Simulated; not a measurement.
## Two runs on KZnCl3

System: KZnCl3 (Pm-3m, 5 atoms in the cell).
Method of the first run: DFT, PBE, plane waves, PAW, no spin polarisation.

The structure was built on a prototype by a generator; it need not be a known phase. The geometry comes from this level: r2SCAN (a point of a series of volumes). Text and figures count atoms from 1; the logs count them from 0 in places.

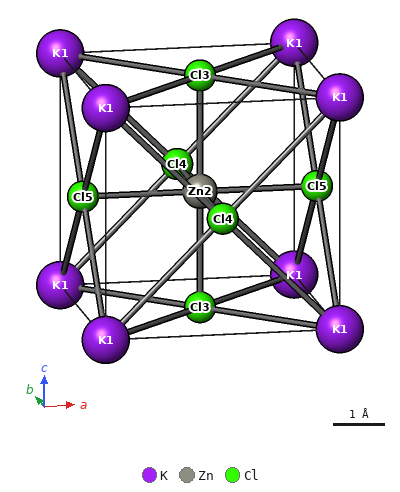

Figure 1. The input geometry (ball-and-stick view of the cell of the calculation, seen slightly off an axis; atoms are numbered from 1 in the order of the input). An atom can appear more than once, as a periodic image.

### Input, the first run
```yaml
crystal:
  lattice:
    - [4.7657971747, 0.0, 0.0]
    - [0.0, 4.7657971747, 0.0]
    - [0.0, 0.0, 4.7657971747]
  atoms:
    - { symbol: K, position: [0.0, 0.0, 0.0] }
    - { symbol: Zn, position: [0.5, 0.5, 0.5] }
    - { symbol: Cl, position: [0.5, 0.5, 0.0] }
    - { symbol: Cl, position: [0.5, 0.0, 0.5] }
    - { symbol: Cl, position: [0.0, 0.5, 0.5] }
kpoints:
  mp_grid: { grid: [2, 2, 2] }
hamiltonian:
  xc: pbe
scf:
  occupations: { method: fermi_dirac, width: 0.02 }
  n_extra_bands: 5
output:
  forces: true
  stress: true
  eigenvalues: true
basis:
  ecutwfc: 260
```

Launched with:
```bash
dft run input.yaml --threads 2 --pin off --max-ram 3686MiB --backend cpu --events-out ev --progress --plain --runs-dir out
```

Hardware: 2 threads of Arm Neoverse V1, 24 GiB of memory available, shared host.

### Output, shortened to warnings, some set-up lines, iterations and results (the first run)
```
Warning: basis.ecutwfc = 260 eV is below the records' recommended 420 eV, and the density's cutoff is lower with it unless basis.ecutrho_ratio is high enough to keep the records' density cutoff: compare with a run at a higher cutoff
Basis set: ecut = 260 eV, 1021 PW (Γ), exchange–correlation on 54×54×54 points (8 copies of the dense FFT grid, shifted against one another)
Symmetry: 48 space group operations
k-points: 4 of 8
Initial density: superposition of atomic densities (neutral atoms: chi_scale 0, normalization atom), corrected by the library's trained network
[...]
SCF iter   1: F=—  HF=-8101.235360 eV  |F-HF|=—  |Δ(HF+E_count)|=         —  Δρ=6.80e-3  dr2=2.00e-2  ethr=1.77e-3  ⟨swp⟩=8.8  Hψ=512  notcnv=0
SCF iter   2: F=—  HF=-8101.163119 eV  |F-HF|=—  |Δ(HF+E_count)|=   7.22e-2  Δρ=7.76e-3  dr2=3.49e-2  ethr=4.76e-5  ⟨swp⟩=2.8  Hψ=230  notcnv=0  defer=4
SCF iter   3: F=—  HF=-8101.161684 eV  |F-HF|=—  |Δ(HF+E_count)|=   1.44e-3  Δρ=3.00e-3  dr2=5.57e-3  ethr=4.76e-5  ⟨swp⟩=2.0  Hψ=201  notcnv=0  defer=4
SCF iter   4: F=—  HF=-8101.159706 eV  |F-HF|=—  |Δ(HF+E_count)|=   1.98e-3  Δρ=2.69e-4  dr2=2.13e-5  ethr=1.33e-5  ⟨swp⟩=2.0  Hψ=153  notcnv=0  defer=4
SCF iter   5: F=—  HF=-8101.160308 eV  |F-HF|=—  |Δ(HF+E_count)|=   6.02e-4  Δρ=5.07e-5  dr2=1.43e-6  ethr=5.08e-8  ⟨swp⟩=2.0  Hψ=164  notcnv=0  defer=4
SCF iter   6: F=-8101.160308 eV  HF=-8101.160308 eV  |F-HF|=4.44e-8  |Δ(HF+E_count)|=   1.33e-7  Δρ=7.05e-6  dr2=3.48e-8  ethr=2.38e-10  ⟨swp⟩=6.8  Hψ=464  notcnv=0
SCF 1 converged in 6 iterations: F = -8101.160308 eV  dr2 = 3.48e-8
SCF converged after 6 iterations
Free energy (F): -8101.160308 eV
Harris-Foulkes:  -8101.160308 eV  (|F-HF|=4.44e-8)
Internal energy: -8101.160308 eV  (E = F + TS)
E sigma→0 (E₀):  -8101.160308 eV
Fermi energy:    4.935804 eV
--- Per-component energies (eV) ---
  E_band       = -128.710551
  E_kinetic    = 875.367747
  E_local      = -3271.895368  (includes V_loc(G=0)·N_el)
  E_nonlocal   = 728.305315
  E_hartree    = 1285.265554
  E_xc         = -595.272968
  E_vxc        = -585.249049  (∫ρ·V_xc dr)
  E_paw        = -4602.258048  (= ΣΔE_a)
  E_vpaw       = -445.738342  (= ΣTr[D̂ρ^β])
  E_aug_tail   = -0.027302  (compensation charges beyond the density's cutoff)
  E_ewald      = -2520.645239
  E_smearing   = -0.000000  (= −TS)
  E_closure    = 0.000000  (closes the sum)
  Σ components = -8101.160308   (vs F -8101.160308, Δ=0.00e0)
--- Forces (eV/Å), atoms counted from 1 ---
  atom   1  K     -0.00000000     0.00000000    -0.00000000
  atom   2  Zn    -0.00000000    -0.00000000    -0.00000000
  atom   3  Cl    -0.00000000     0.00000000     0.00000000
  atom   4  Cl    -0.00000000     0.00000000     0.00000000
  atom   5  Cl    -0.00000000    -0.00000000     0.00000000
  max |Σ_I F_I| component: 4.02e-25 eV/Å
--- Stress (GPa, compression-positive) ---
        6.679632      -0.000000       0.000000
       -0.000000       6.679632       0.000000
       -0.000000       0.000000       6.679632
  P = ⅓ Tr σ = 6.6796 GPa (66.796 kbar)
```

For the second run the input was changed thus:
```diff
-    - [4.7657971747, 0.0, 0.0]
-    - [0.0, 4.7657971747, 0.0]
-    - [0.0, 0.0, 4.7657971747]
+    - [4.9645976738, 0.0, 0.0]
+    - [0.0, 4.9645976738, 0.0]
+    - [0.0, 0.0, 4.9645976738]
```

Predict how the results change.

With the same functional and potentials, the second run lies 45.9 meV per atom lower. The gap on the mesh goes from 1.87 to 1.47 eV. The pressure goes from 6.68 to 0.49 GPa. The volume per atom goes from 21.65 to 24.47 Å³. The SCF takes 7 iterations against 6. The plane waves at Γ go from 1021 to 1189.

### Output, shortened to warnings, some set-up lines, iterations and results (the second run)
```
Warning: basis.ecutwfc = 260 eV is below the records' recommended 420 eV, and the density's cutoff is lower with it unless basis.ecutrho_ratio is high enough to keep the records' density cutoff: compare with a run at a higher cutoff
Basis set: ecut = 260 eV, 1189 PW (Γ), exchange–correlation on 54×54×54 points (8 copies of the dense FFT grid, shifted against one another)
Symmetry: 48 space group operations
k-points: 4 of 8
Initial density: superposition of atomic densities (neutral atoms: chi_scale 0, normalization atom), corrected by the library's trained network
[...]
SCF iter   1: F=—  HF=-8101.469026 eV  |F-HF|=—  |Δ(HF+E_count)|=         —  Δρ=6.22e-3  dr2=1.85e-2  ethr=1.77e-3  ⟨swp⟩=10.2  Hψ=508  notcnv=0
SCF iter   2: F=—  HF=-8101.392414 eV  |F-HF|=—  |Δ(HF+E_count)|=   7.66e-2  Δρ=7.31e-3  dr2=3.46e-2  ethr=4.40e-5  ⟨swp⟩=3.0  Hψ=226  notcnv=0  defer=4
SCF iter   3: F=—  HF=-8101.391341 eV  |F-HF|=—  |Δ(HF+E_count)|=   1.07e-3  Δρ=2.77e-3  dr2=5.26e-3  ethr=4.40e-5  ⟨swp⟩=2.0  Hψ=203  notcnv=0  defer=4
SCF iter   4: F=—  HF=-8101.389683 eV  |F-HF|=—  |Δ(HF+E_count)|=   1.66e-3  Δρ=9.17e-4  dr2=5.86e-4  ethr=1.25e-5  ⟨swp⟩=1.8  Hψ=106  notcnv=0  defer=4
SCF iter   5: F=—  HF=-8101.389498 eV  |F-HF|=—  |Δ(HF+E_count)|=   1.85e-4  Δρ=1.77e-4  dr2=2.15e-5  ethr=1.39e-6  ⟨swp⟩=2.0  Hψ=117  notcnv=0  defer=4
SCF iter   6: F=—  HF=-8101.389850 eV  |F-HF|=—  |Δ(HF+E_count)|=   3.52e-4  Δρ=2.48e-5  dr2=5.70e-7  ethr=5.11e-8  ⟨swp⟩=2.8  Hψ=178  notcnv=0  defer=4
SCF iter   7: F=-8101.389850 eV  HF=-8101.389850 eV  |F-HF|=4.10e-8  |Δ(HF+E_count)|=   2.51e-8  Δρ=7.04e-6  dr2=5.77e-8  ethr=2.38e-10  ⟨swp⟩=8.2  Hψ=466  notcnv=0
SCF 1 converged in 7 iterations: F = -8101.389850 eV  dr2 = 5.77e-8
SCF converged after 7 iterations
Free energy (F): -8101.389850 eV
Harris-Foulkes:  -8101.389850 eV  (|F-HF|=4.10e-8)
Internal energy: -8101.389850 eV  (E = F + TS)
E sigma→0 (E₀):  -8101.389850 eV
Fermi energy:    3.435968 eV
--- Per-component energies (eV) ---
  E_band       = -176.649271
  E_kinetic    = 869.342841
  E_local      = -3422.424561  (includes V_loc(G=0)·N_el)
  E_nonlocal   = 728.467627
  E_hartree    = 1338.638592
  E_xc         = -592.540293
  E_vxc        = -581.517774  (∫ρ·V_xc dr)
  E_paw        = -4603.131006  (= ΣΔE_a)
  E_vpaw       = -447.758374  (= ΣTr[D̂ρ^β])
  E_aug_tail   = -0.033591  (compensation charges beyond the density's cutoff)
  E_ewald      = -2419.709460
  E_smearing   = -0.000000  (= −TS)
  E_closure    = 0.000000  (closes the sum)
  Σ components = -8101.389850   (vs F -8101.389850, Δ=0.00e0)
--- Forces (eV/Å), atoms counted from 1 ---
  atom   1  K      0.00000000    -0.00000000    -0.00000000
  atom   2  Zn    -0.00000000     0.00000000     0.00000000
  atom   3  Cl    -0.00000000     0.00000000     0.00000000
  atom   4  Cl    -0.00000000     0.00000000     0.00000000
  atom   5  Cl    -0.00000000     0.00000000     0.00000000
  max |Σ_I F_I| component: 6.31e-26 eV/Å
--- Stress (GPa, compression-positive) ---
        0.492254      -0.000000       0.000000
       -0.000000       0.492254       0.000000
        0.000000       0.000000       0.492254
  P = ⅓ Tr σ = 0.4923 GPa (4.923 kbar)
```

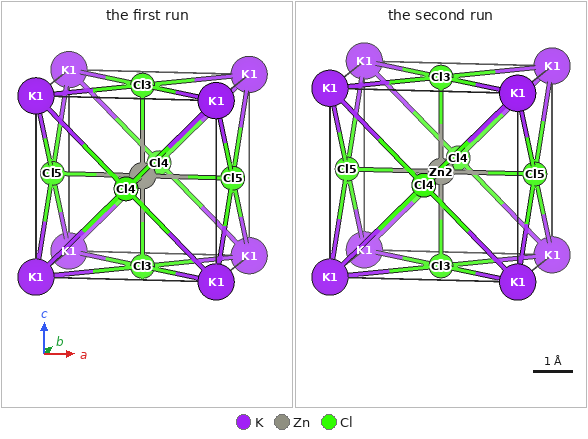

Figure 2. The two input geometries at one scale (ball-and-stick view of the cell of the calculation, seen slightly off an axis). No atom moves by more than 0.005 Å relative to the cell. Cell: a = b = c 4.766 → 4.965 Å (+4.2 %). Volume +13.0 %. Among the contacts that change: K1–Cl3 3.370 → 3.511 Å, Zn2–Cl3 2.383 → 2.482 Å.

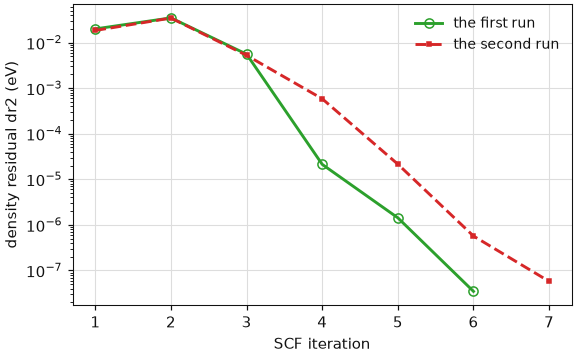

Figure 3. Convergence of the two runs: density residual dr2 against the SCF iteration. The first run takes 6 iterations in all, and the second run takes 7.

### The two runs side by side

| quantity | the first run | the second run |
| --- | --- | --- |
| outcome | converged | converged |
| free energy per atom (eV) | −1620.2321 | −1620.2780 |
| gap on the mesh (eV) | 1.87 | 1.47 |
| pressure (GPa) | 6.68 | 0.49 |
| volume per atom (Å³) | 21.65 | 24.47 |
| largest force (eV/Å) | 0.000 | 0.000 |
| SCF iterations | 6 | 7 |
| irreducible k-points | 4 | 4 |
| plane waves at Γ | 1021 | 1189 |
| wall time (shared host) | 0.52 s | 0.57 s |

For both runs: Warnings: the cutoff is below the recommended one. So coarse a mesh can miss the band edges, so the true gap of this method can be much smaller, or zero. The k-point mesh is coarse for a cell of this size, so the results may not be converged.
